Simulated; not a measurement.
**Run report: Ga$_{31}$Sb$_{32}$, nudged elastic band (part 1 of 4)**

System: Ga$_{31}$Sb$_{32}$ (defect cell, 63 atoms in the cell).
Method: DFT, PBEsol, PAW, plane waves.

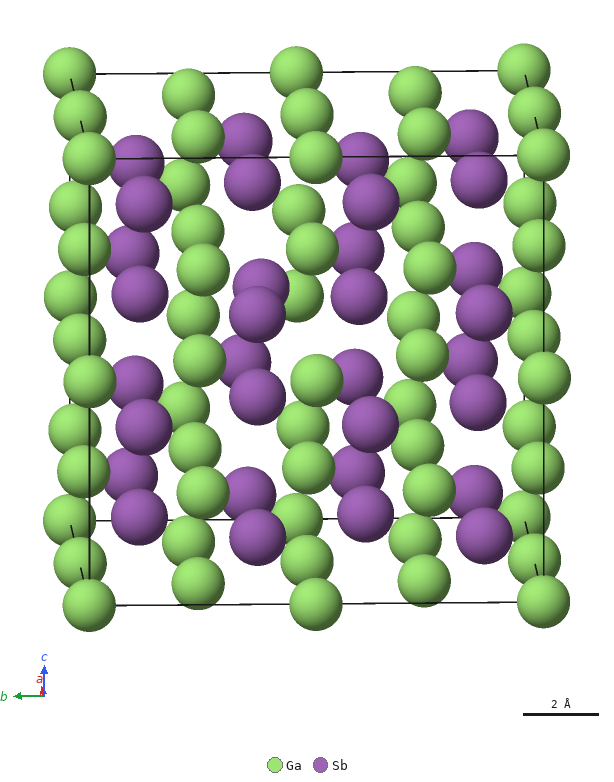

Figure 1. The input geometry (spheres-only view of the cell of the calculation, seen at an oblique angle). An atom can appear more than once, as a periodic image.

**Input file**
```yaml
crystal:
  lattice:
    - [12.226787, 0.000000, 0.000000]
    - [0.000000, 12.226787, 0.000000]
    - [0.000000, 0.000000, 12.226787]
  atoms:
    - { symbol: Ga, position: [0.001079, 0.000574, 0.000715] }
    - { symbol: Ga, position: [0.999372, 0.998873, 0.501909] }
    - { symbol: Ga, position: [0.999472, 0.501644, 0.999150] }
    - { symbol: Ga, position: [0.000580, 0.499458, 0.499746] }
    - { symbol: Ga, position: [0.502189, 0.998785, 0.999110] }
    - { symbol: Ga, position: [0.499870, 0.000063, 0.499862] }
    - { symbol: Ga, position: [0.499862, 0.499551, 0.000418] }
    - { symbol: Ga, position: [0.252594, 0.252256, 0.001764] }
    - { symbol: Ga, position: [0.256202, 0.255844, 0.506224] }
    - { symbol: Ga, position: [0.251069, 0.749946, 0.999939] }
    - { symbol: Ga, position: [0.254708, 0.746322, 0.497980] }
    - { symbol: Ga, position: [0.750342, 0.250835, 0.000033] }
    - { symbol: Ga, position: [0.746650, 0.254587, 0.497638] }
    - { symbol: Ga, position: [0.749873, 0.749582, 0.998507] }
    - { symbol: Ga, position: [0.740026, 0.739579, 0.507753] }
    - { symbol: Ga, position: [0.252593, 0.001765, 0.252133] }
    - { symbol: Ga, position: [0.251410, 0.999940, 0.750016] }
    - { symbol: Ga, position: [0.256401, 0.506444, 0.256005] }
    - { symbol: Ga, position: [0.254888, 0.498384, 0.746247] }
    - { symbol: Ga, position: [0.750439, 0.999763, 0.250878] }
    - { symbol: Ga, position: [0.750011, 0.998370, 0.750001] }
    - { symbol: Ga, position: [0.746682, 0.497676, 0.254941] }
    - { symbol: Ga, position: [0.740209, 0.507502, 0.739702] }
    - { symbol: Ga, position: [0.002203, 0.251923, 0.252151] }
    - { symbol: Ga, position: [0.000216, 0.250849, 0.749956] }
    - { symbol: Ga, position: [0.000122, 0.749878, 0.250984] }
    - { symbol: Ga, position: [0.998390, 0.749748, 0.749987] }
    - { symbol: Ga, position: [0.507181, 0.255869, 0.256156] }
    - { symbol: Ga, position: [0.498895, 0.254757, 0.746297] }
    - { symbol: Ga, position: [0.498566, 0.746086, 0.254997] }
    - { symbol: Ga, position: [0.507584, 0.739525, 0.739760] }
    - { symbol: Sb, position: [0.125842, 0.125440, 0.125482] }
    - { symbol: Sb, position: [0.126110, 0.125782, 0.624520] }
    - { symbol: Sb, position: [0.126033, 0.624291, 0.126024] }
    - { symbol: Sb, position: [0.125433, 0.625051, 0.625064] }
    - { symbol: Sb, position: [0.624561, 0.125610, 0.125892] }
    - { symbol: Sb, position: [0.625227, 0.125484, 0.624885] }
    - { symbol: Sb, position: [0.625082, 0.624614, 0.125897] }
    - { symbol: Sb, position: [0.596543, 0.596434, 0.596861], spin: 0.25 }
    - { symbol: Sb, position: [0.376464, 0.375945, 0.128771] }
    - { symbol: Sb, position: [0.389552, 0.389597, 0.613413], spin: 0.25 }
    - { symbol: Sb, position: [0.374922, 0.874078, 0.126292] }
    - { symbol: Sb, position: [0.376322, 0.872618, 0.625347] }
    - { symbol: Sb, position: [0.874649, 0.374589, 0.126247] }
    - { symbol: Sb, position: [0.872886, 0.376041, 0.625229] }
    - { symbol: Sb, position: [0.874397, 0.874005, 0.124391] }
    - { symbol: Sb, position: [0.871162, 0.871043, 0.622614] }
    - { symbol: Sb, position: [0.376495, 0.128416, 0.376195] }
    - { symbol: Sb, position: [0.375071, 0.126136, 0.874441] }
    - { symbol: Sb, position: [0.389627, 0.613066, 0.390233], spin: 0.25 }
    - { symbol: Sb, position: [0.376398, 0.625164, 0.873096] }
    - { symbol: Sb, position: [0.874718, 0.125857, 0.374788] }
    - { symbol: Sb, position: [0.874473, 0.124358, 0.874395] }
    - { symbol: Sb, position: [0.872936, 0.625053, 0.376480] }
    - { symbol: Sb, position: [0.871217, 0.622237, 0.871366] }
    - { symbol: Sb, position: [0.128726, 0.376093, 0.376059] }
    - { symbol: Sb, position: [0.126304, 0.374654, 0.874362] }
    - { symbol: Sb, position: [0.126174, 0.874415, 0.374683] }
    - { symbol: Sb, position: [0.124606, 0.874221, 0.874224] }
    - { symbol: Sb, position: [0.613072, 0.389744, 0.390168], spin: 0.25 }
    - { symbol: Sb, position: [0.625549, 0.376399, 0.872996] }
    - { symbol: Sb, position: [0.625451, 0.872694, 0.376504] }
    - { symbol: Sb, position: [0.622456, 0.870789, 0.871068] }
  symmetry: { detect: false }
kpoints:
  mp_grid: { grid: [1, 1, 1], shift: [0.25, 0.25, 0.25] }
hamiltonian:
  xc: pbesol
magnetization:
  spin_polarized: true
scf:
  occupations: { method: fermi_dirac, width: 0.01 }
neb:
  images: 5
  f_tol: 0.06
  max_iterations: 90
  relax_end_points: true
  final_atoms:
    - { symbol: Ga, position: [0.001079, 0.000574, 0.000715] }
    - { symbol: Ga, position: [0.999372, 0.998873, 0.501909] }
    - { symbol: Ga, position: [0.999472, 0.501644, 0.999150] }
    - { symbol: Ga, position: [0.000580, 0.499458, 0.499746] }
    - { symbol: Ga, position: [0.502189, 0.998785, 0.999110] }
    - { symbol: Ga, position: [0.499870, 0.000063, 0.499862] }
    - { symbol: Ga, position: [0.499862, 0.499551, 0.000418] }
    - { symbol: Ga, position: [0.252594, 0.252256, 0.001764] }
    - { symbol: Ga, position: [0.256202, 0.255844, 0.506224] }
    - { symbol: Ga, position: [0.251069, 0.749946, 0.999939] }
    - { symbol: Ga, position: [0.254708, 0.746322, 0.497980] }
    - { symbol: Ga, position: [0.750342, 0.250835, 0.000033] }
    - { symbol: Ga, position: [0.746650, 0.254587, 0.497638] }
    - { symbol: Ga, position: [0.749873, 0.749582, 0.998507] }
    - { symbol: Ga, position: [0.740026, 0.739579, 0.507753] }
    - { symbol: Ga, position: [0.252593, 0.001765, 0.252133] }
    - { symbol: Ga, position: [0.251410, 0.999940, 0.750016] }
    - { symbol: Ga, position: [0.256401, 0.506444, 0.256005] }
    - { symbol: Ga, position: [0.254888, 0.498384, 0.746247] }
    - { symbol: Ga, position: [0.750439, 0.999763, 0.250878] }
    - { symbol: Ga, position: [0.750011, 0.998370, 0.750001] }
    - { symbol: Ga, position: [0.746682, 0.497676, 0.254941] }
    - { symbol: Ga, position: [0.740209, 0.507502, 0.739702] }
    - { symbol: Ga, position: [0.002203, 0.251923, 0.252151] }
    - { symbol: Ga, position: [0.000216, 0.250849, 0.749956] }
    - { symbol: Ga, position: [0.000122, 0.749878, 0.250984] }
    - { symbol: Ga, position: [0.998390, 0.749748, 0.749987] }
    - { symbol: Ga, position: [0.507181, 0.255869, 0.256156] }
    - { symbol: Ga, position: [0.498895, 0.254757, 0.746297] }
    - { symbol: Ga, position: [0.498566, 0.746086, 0.254997] }
    - { symbol: Ga, position: [0.500000, 0.500000, 0.500000] }
    - { symbol: Sb, position: [0.125842, 0.125440, 0.125482] }
    - { symbol: Sb, position: [0.126110, 0.125782, 0.624520] }
    - { symbol: Sb, position: [0.126033, 0.624291, 0.126024] }
    - { symbol: Sb, position: [0.125433, 0.625051, 0.625064] }
    - { symbol: Sb, position: [0.624561, 0.125610, 0.125892] }
    - { symbol: Sb, position: [0.625227, 0.125484, 0.624885] }
    - { symbol: Sb, position: [0.625082, 0.624614, 0.125897] }
    - { symbol: Sb, position: [0.596543, 0.596434, 0.596861], spin: 0.25 }
    - { symbol: Sb, position: [0.376464, 0.375945, 0.128771] }
    - { symbol: Sb, position: [0.389552, 0.389597, 0.613413], spin: 0.25 }
    - { symbol: Sb, position: [0.374922, 0.874078, 0.126292] }
    - { symbol: Sb, position: [0.376322, 0.872618, 0.625347] }
    - { symbol: Sb, position: [0.874649, 0.374589, 0.126247] }
    - { symbol: Sb, position: [0.872886, 0.376041, 0.625229] }
    - { symbol: Sb, position: [0.874397, 0.874005, 0.124391] }
    - { symbol: Sb, position: [0.871162, 0.871043, 0.622614] }
    - { symbol: Sb, position: [0.376495, 0.128416, 0.376195] }
    - { symbol: Sb, position: [0.375071, 0.126136, 0.874441] }
    - { symbol: Sb, position: [0.389627, 0.613066, 0.390233], spin: 0.25 }
    - { symbol: Sb, position: [0.376398, 0.625164, 0.873096] }
    - { symbol: Sb, position: [0.874718, 0.125857, 0.374788] }
    - { symbol: Sb, position: [0.874473, 0.124358, 0.874395] }
    - { symbol: Sb, position: [0.872936, 0.625053, 0.376480] }
    - { symbol: Sb, position: [0.871217, 0.622237, 0.871366] }
    - { symbol: Sb, position: [0.128726, 0.376093, 0.376059] }
    - { symbol: Sb, position: [0.126304, 0.374654, 0.874362] }
    - { symbol: Sb, position: [0.126174, 0.874415, 0.374683] }
    - { symbol: Sb, position: [0.124606, 0.874221, 0.874224] }
    - { symbol: Sb, position: [0.613072, 0.389744, 0.390168], spin: 0.25 }
    - { symbol: Sb, position: [0.625549, 0.376399, 0.872996] }
    - { symbol: Sb, position: [0.625451, 0.872694, 0.376504] }
    - { symbol: Sb, position: [0.622456, 0.870789, 0.871068] }
```

Hardware: 1 × NVIDIA H100 80GB HBM3, 4 threads of AMD EPYC, 65 GiB of memory available, shared host.

Launched with:
```bash
dft run in.yaml --threads 4 --pin off --max-ram 61750MiB --runs-dir r --events-out ev --progress --plain --backend cuda --devices 0, --max-vram 37GiB
```

**Log**
```
Pseudopotentials: kind: paw
Functional definition: PBEsol
  exchange = pbesol_x
  correlation = pbesol_c
parallel-image band execution: 2 concurrent image workers
NEB image 0
Crystal: 63 atoms, lattice volume = 1827.835 Å³
Basis set: ecut = 420 eV, 35729 PW (Γ), exchange–correlation on 180×180×180 points (8 copies of the dense FFT grid, shifted against one another)
Bands: 531, of which v1, the nominal top of the filled ones, is band 442 counted from 1 (441 counted from 0)
Symmetry: 1 space group operations
k-points: 1
Non-local potential: Ga, projectors of the file, l = 0: 2, l = 1: 2, l = 2: 3, l = 3: 1
Non-local potential: Sb, projectors of the file, l = 0: 2, l = 1: 2, l = 2: 2, l = 3: 2
PAW form: soft (Blöchl's): semilocal exchange-correlation on the pseudo side does not see the compensation charge
PAW frozen core: Ga, regenerated for the run's functional, and the local potential with it (the file was generated under x = pbe(κ = 0.804, μ = 0.2195149727645171), c = pbe(β = 0.06672455060314922))
PAW frozen core: Sb, regenerated for the run's functional, and the local potential with it (the file was generated under x = pbe(κ = 0.804, μ = 0.2195149727645171), c = pbe(β = 0.06672455060314922))
PAW one-centre angular grid: Ga, 590 points (default); XC on 64 Gauss nodes
PAW one-centre angular grid: Sb, 590 points (default); XC on 64 Gauss nodes
Initial density: superposition of atomic densities (chi_scale 0.1, normalization cell)
Starting moments: Σ|m| = 1 μB on 4 of 63 sites
Initial wavefunctions: pseudopotential atomic-orbital guess
Functional: x = pbesol(κ = 0.804, μ = 0.12345679012345678), c = pbesol(β = 0.046)
iter 1 solved again at ethr=1.18e-3 eV; its pass at ethr=3.10e-3 eV (dr2=1.04e1 eV) is discarded
SCF iter   1: F=—  HF=-321106.040832 eV  |F-HF|=—  |Δ(HF+E_count)|=         —  Δρ=1.32e-2 (↑1.32e-2 ↓1.30e-2)  dr2=1.04e1  dr2_m=1.84e-1  M=0.643 μB ∫|m|=0.650 μB  β_m=0.30  ethr=1.18e-3  ⟨swp⟩=2.0  Hψ=5138  notcnv=0
preconditioner: auto → Kerker (q_TF=auto, 2.417 Å⁻¹)  [metal: Δε(μ)=0.014 eV  Ē_g=13.209 eV  σ=0.010 eV  W_gap=0.31  n_scr=460 (ndim 8)  ℏωp=20.6 eV  f_vac=0.007  D(μ)=59.23/eV (n_scr^D=460)]
spin=Collinear: Kerker preconditioning applied to the charge; magnetization (m = ρ↑ − ρ↓) channel mixes plain (no charge-response kernel on spin).
SCF iter   2: F=—  HF=-321105.106237 eV  |F-HF|=—  |Δ(HF+E_count)|=   9.35e-1  Δρ=1.03e-2 (↑1.03e-2 ↓1.02e-2)  dr2=6.57e0  dr2_m=9.14e-2  M=0.706 μB ∫|m|=0.714 μB  β_m=0.30  ethr=1.18e-3  ⟨swp⟩=2.0  Hψ=1066  notcnv=0
SCF iter   3: F=—  HF=-321104.063617 eV  |F-HF|=—  |Δ(HF+E_count)|=    1.04e0  Δρ=2.92e-3 (↑2.66e-3 ↓2.92e-3)  dr2=7.29e-1  dr2_m=4.58e-2  M=0.720 μB ∫|m|=0.728 μB  β_m=0.30  ethr=7.45e-4  ⟨swp⟩=3.0  Hψ=2122  notcnv=0
SCF iter   4: F=—  HF=-321103.919086 eV  |F-HF|=—  |Δ(HF+E_count)|=   1.45e-1  Δρ=1.92e-3 (↑1.74e-3 ↓1.92e-3)  dr2=2.76e-1  dr2_m=2.28e-2  M=0.743 μB ∫|m|=0.753 μB  β_m=0.30  ethr=8.25e-5  ⟨swp⟩=5.0  Hψ=3040  notcnv=0  defer=2
SCF iter   5: F=—  HF=-321103.947925 eV  |F-HF|=—  |Δ(HF+E_count)|=   2.88e-2  Δρ=1.27e-3 (↑1.27e-3 ↓1.22e-3)  dr2=7.51e-2  dr2_m=1.14e-2  M=0.770 μB ∫|m|=0.780 μB  β_m=0.30  ethr=3.12e-5  ⟨swp⟩=3.0  Hψ=1792  notcnv=0  defer=94
SCF iter   6: F=—  HF=-321103.961465 eV  |F-HF|=—  |Δ(HF+E_count)|=   1.35e-2  Δρ=8.09e-4 (↑8.09e-4 ↓6.63e-4)  dr2=1.72e-2  dr2_m=5.67e-3  M=0.796 μB ∫|m|=0.808 μB  β_m=0.30  ethr=8.50e-6  ⟨swp⟩=2.0  Hψ=1472  notcnv=0  defer=166
SCF iter   7: F=—  HF=-321103.966898 eV  |F-HF|=—  |Δ(HF+E_count)|=   5.43e-3  Δρ=4.52e-4 (↑4.52e-4 ↓4.44e-4)  dr2=3.53e-3  dr2_m=2.84e-3  M=0.818 μB ∫|m|=0.831 μB  β_m=0.30  ethr=1.95e-6  ⟨swp⟩=2.0  Hψ=1792  notcnv=0  defer=166
SCF iter   8: F=—  HF=-321103.957744 eV  |F-HF|=—  |Δ(HF+E_count)|=   9.15e-3  Δρ=3.28e-4 (↑3.03e-4 ↓3.28e-4)  dr2=2.47e-3  dr2_m=1.43e-3  M=0.836 μB ∫|m|=0.850 μB  β_m=0.30  ethr=3.99e-7  ⟨swp⟩=2.5  Hψ=1781  notcnv=0  defer=166
SCF iter   9: F=—  HF=-321103.961533 eV  |F-HF|=—  |Δ(HF+E_count)|=   3.79e-3  Δρ=2.22e-4 (↑2.22e-4 ↓2.10e-4)  dr2=5.96e-4  dr2_m=7.27e-4  M=0.851 μB ∫|m|=0.866 μB  β_m=1.00  ethr=2.80e-7  ⟨swp⟩=2.0  Hψ=1518  notcnv=0  defer=166
SCF iter  10: F=—  HF=-321103.958183 eV  |F-HF|=—  |Δ(HF+E_count)|=   3.35e-3  Δρ=6.01e-5 (↑6.00e-5 ↓6.01e-5)  dr2=4.02e-4  dr2_m=1.88e-5  M=0.889 μB ∫|m|=0.909 μB  β_m=0.30  ethr=6.75e-8  ⟨swp⟩=2.0  Hψ=1307  notcnv=0  defer=166
SCF iter  11: F=—  HF=-321103.958423 eV  |F-HF|=—  |Δ(HF+E_count)|=   2.40e-4  Δρ=4.14e-5 (↑4.14e-5 ↓4.11e-5)  dr2=8.74e-5  dr2_m=1.35e-5  M=0.894 μB ∫|m|=0.915 μB  β_m=0.30  ethr=4.55e-8  ⟨swp⟩=2.0  Hψ=1507  notcnv=0  defer=166
Mixer restart at iter 11: flushing history
spin-set hold released at iteration 11 (site moments contracting): the magnetisation degrees of freedom join the quasi-Newton model from the next iteration; the mixer history was flushed
SCF iter  12: F=—  HF=-321103.964977 eV  |F-HF|=—  |Δ(HF+E_count)|=   6.55e-3  Δρ=3.61e-5 (↑3.61e-5 ↓3.61e-5)  dr2=6.66e-5  dr2_m=1.02e-5  M=0.899 μB ∫|m|=0.920 μB  β_m=0.58  ethr=9.90e-9  ⟨swp⟩=2.0  Hψ=1434  notcnv=0  defer=166
SCF iter  13: F=—  HF=-321103.965034 eV  |F-HF|=—  |Δ(HF+E_count)|=   5.71e-5  Δρ=1.50e-5 (↑1.50e-5 ↓1.49e-5)  dr2=1.85e-5  dr2_m=2.89e-6  M=0.911 μB ∫|m|=0.934 μB  β_m=0.58  ethr=7.54e-9  ⟨swp⟩=2.0  Hψ=1502  notcnv=0  defer=166
SCF iter  14: F=—  HF=-321103.965042 eV  |F-HF|=—  |Δ(HF+E_count)|=   7.94e-6  Δρ=8.73e-6 (↑8.50e-6 ↓8.73e-6)  dr2=1.08e-5  dr2_m=9.47e-7  M=0.916 μB ∫|m|=0.940 μB  β_m=0.79  ethr=2.10e-9  ⟨swp⟩=2.0  Hψ=1481  notcnv=0  defer=166
SCF iter  15: F=—  HF=-321103.965046 eV  |F-HF|=—  |Δ(HF+E_count)|=   3.43e-6  Δρ=2.03e-6 (↑1.95e-6 ↓2.03e-6)  dr2=2.79e-6  dr2_m=1.12e-8  M=0.921 μB ∫|m|=0.946 μB  β_m=0.85  ethr=1.22e-9  ⟨swp⟩=2.0  Hψ=1494  notcnv=0  defer=166
SCF iter  16: F=—  HF=-321103.965045 eV  |F-HF|=—  |Δ(HF+E_count)|=   3.23e-7  Δρ=1.78e-6 (↑1.78e-6 ↓1.63e-6)  dr2=6.21e-7  dr2_m=2.94e-8  M=0.922 μB ∫|m|=0.947 μB  β_m=0.93  ethr=3.16e-10  ⟨swp⟩=2.0  Hψ=1588  notcnv=0  defer=166
SCF iter  17: F=—  HF=-321103.965045 eV  |F-HF|=—  |Δ(HF+E_count)|=   8.93e-8  Δρ=9.96e-7 (↑9.80e-7 ↓9.96e-7)  dr2=1.37e-7  dr2_m=6.67e-9  M=0.922 μB ∫|m|=0.947 μB  β_m=0.83  ethr=7.03e-11  ⟨swp⟩=2.0  Hψ=1508  notcnv=0  defer=166
iter 18 did not close the SCF: its close was put off for a magnetic moment that had not settled (scf_convergence_deferred on its scf_iter line)
SCF iter  18: F=-321103.965045 eV  HF=-321103.965045 eV  |F-HF|=4.96e-8  |Δ(HF+E_count)|=   1.02e-8  Δρ=6.21e-7 (↑6.07e-7 ↓6.21e-7)  dr2=3.83e-8  dr2_m=2.02e-9  M=0.922 μB ∫|m|=0.947 μB  β_m=0.74  ethr=1.13e-11  ⟨swp⟩=4.0  Hψ=2527  notcnv=0
NSCF: frozen V_eff on 1 k-points
NEB image 6
preconditioner: auto → Kerker (q_TF=auto, 2.417 Å⁻¹)  [metal: Δε(μ)=0.022 eV  Ē_g=13.261 eV  σ=0.010 eV  W_gap=0.49  n_scr=460 (ndim 8)  ℏωp=20.6 eV  f_vac=0.012  D(μ)=44.93/eV (n_scr^D=256)]
spin=Collinear: Kerker preconditioning applied to the charge; magnetization (m = ρ↑ − ρ↓) channel mixes plain (no charge-response kernel on spin).
preconditioner: auto → Resta (q_TF=auto, 2.417 Å⁻¹)  ε∞=3.4  [insulator: Δε(μ)=0.026 eV  Ē_g=13.414 eV  σ=0.010 eV  W_gap=0.55  n_scr=460 (ndim 8)  ℏωp=20.6 eV  f_vac=0.014  D(μ)=48.41/eV (n_scr^D=340)  ε∞_Penn≈3.4]
spin=Collinear: Resta preconditioning applied to the charge; magnetization (m = ρ↑ − ρ↓) channel mixes plain (no charge-response kernel on spin).
Mixer restart at iter 7: flushing history
spin-set hold released at iteration 7 (site moments contracting): the magnetisation degrees of freedom join the quasi-Newton model from the next iteration; the mixer history was flushed
NSCF: frozen V_eff on 1 k-points
NEB end point (image 0): max|allowed force component| = 8.562e-3 eV/Å (the criterion of neb.relax_end_points is 1.200e-2)
NEB end point (image 6): max|allowed force component| = 7.313e0 eV/Å (the criterion of neb.relax_end_points is 1.200e-2)
NEB image 0, for its relaxation
Initial density: handed on by an earlier stage of this run
Starting moments: Σ|m| = 1 μB on 4 of 63 sites; this step starts from the density that it was given
Initial wavefunctions: those handed on with the density
preconditioner: auto → Kerker (q_TF=auto, 2.417 Å⁻¹)  [metal: Δε(μ)=0.011 eV  Ē_g=13.507 eV  σ=0.010 eV  W_gap=0.28  n_scr=460 (ndim 8)  ℏωp=20.6 eV  f_vac=0.069  D(μ)=49.93/eV (n_scr^D=340)]
spin=Collinear: Kerker preconditioning applied to the charge; magnetization (m = ρ↑ − ρ↓) channel mixes plain (no charge-response kernel on spin).
NEB image 0
preconditioner: auto → Kerker (q_TF=auto, 2.417 Å⁻¹)  [metal: Δε(μ)=0.011 eV  Ē_g=13.507 eV  σ=0.010 eV  W_gap=0.28  n_scr=460 (ndim 8)  ℏωp=20.6 eV  f_vac=0.069  D(μ)=49.94/eV (n_scr^D=340)]
spin=Collinear: Kerker preconditioning applied to the charge; magnetization (m = ρ↑ − ρ↓) channel mixes plain (no charge-response kernel on spin).
NSCF: frozen V_eff on 1 k-points
NEB end point (image 0): relaxed in 2 SCF iterations, 0.000000 eV lower, largest move of an atom 0.000 Å; moment 0.922 (absolute 0.952) to 0.921 (absolute 0.952) μB; not tested for a saddle point
```

Timing: the PBEsol path search behind this (63 atoms in its input) needed 6.5 min on one NVIDIA H100 GPU, with 4 threads of AMD EPYC 7R13. The machine was shared, and the program was a development build.
